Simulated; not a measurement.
## C3H3FSZn: single-point calculation

System: C3H3FSZn, multiplicity 4.
Method: UKS wPBEh/aug-cc-pVDZ.

The geometry was changed on purpose from one at this level: PBE0-D4/def2-TZVP.

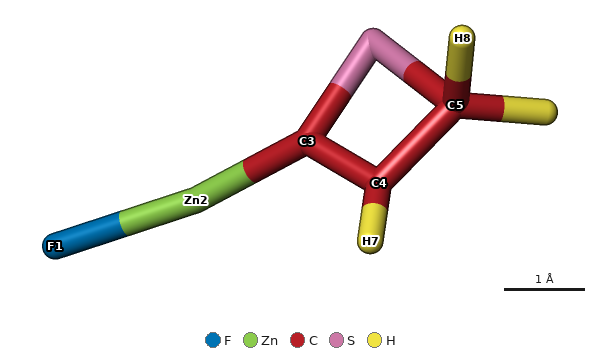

*The structure as given in the input (stick view, seen at a tilt; atoms are numbered from 1 in the order of the input). Sticks mark near contacts.*

## Input
```yaml
crystal:
  periodic: [false, false, false]
  atoms:
    - {symbol: F, position_ang: [3.245409, -2.759942, -0.515111]}
    - {symbol: Zn, position_ang: [1.671108, -1.480225, -0.248873]}
    - {symbol: C, position_ang: [0.490275, -0.111479, -0.070039]}
    - {symbol: C, position_ang: [-0.652689, 0.043132, -0.562365]}
    - {symbol: C, position_ang: [-1.197921, 1.008128, 0.269198]}
    - {symbol: S, position_ang: [0.256259, 0.722133, 1.277252]}
    - {symbol: H, position_ang: [-0.923239, -0.166051, -1.477544]}
    - {symbol: H, position_ang: [-1.152694, 2.276828, -0.049734]}
    - {symbol: H, position_ang: [-2.198850, 0.918771, 0.913393]}
basis:
  gaussian: {orbitals: aug-cc-pVDZ}
magnetization: {spin_polarized: true, initial_magnetization: 3}
hamiltonian: {xc: {name: wPBEh}}
scf: {lower_state_search: full}
```

Run as:
```bash
dft run in.yaml --threads 4 --pin off --events-out ev --progress --plain --max-ram 10444MiB
```

## Output
```
Error: a molecule whose nuclei and cores have a total charge of 76 cannot have a net charge of 0 together with 3 unpaired electrons
```

## What the run reported

| quantity | value |
| --- | --- |
| outcome | refused by the program |
| hardware | 4 threads of Arm Neoverse V2, 23 GiB of memory available, shared host |

## Diagnosis

This input holds a deliberate fault: the charge and multiplicity don't fit the number of electrons. The program refused the input: “a molecule whose nuclei and cores have a total charge of 76 cannot have a net charge of 0 together with 3 unpaired electrons”

Run time: the run behind this (9 atoms in its input) lasted 0.05 s of wall time on 4 threads of Arm Neoverse V2. The machine was shared, and the program was a development build.
